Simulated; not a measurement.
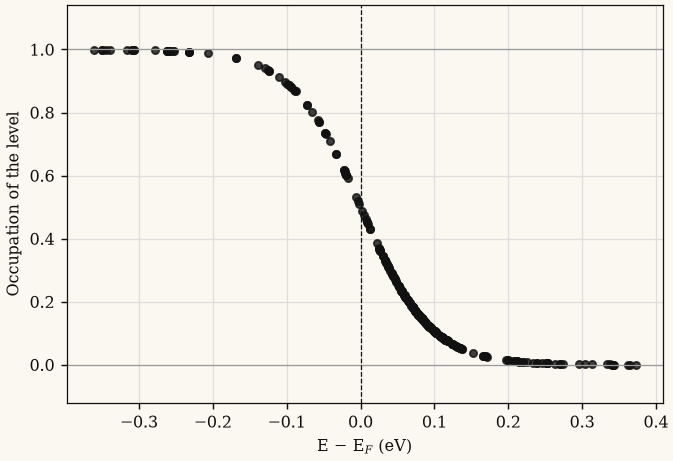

Occupations of the one-electron levels of the k mesh against their energy, from a run on Li2Er, space group P6/mmm, 6 atoms in the cell, with the program.

### Which smearing scheme was used (Fermi-Dirac, Gaussian, Methfessel-Paxton or cold), and about what width?

Fermi-Dirac smearing with a width of 0.047 eV. The occupations stay between 0 and 1 and have long exponential tails; the slope at the Fermi level is 1/(4 × width).

Cost: the run behind this (6 atoms in its input) needed 12 min of wall time on one thread of Arm Neoverse V1, with a peak memory of 0.57 GiB. The host was shared, so the time is rough. The program was a development build.
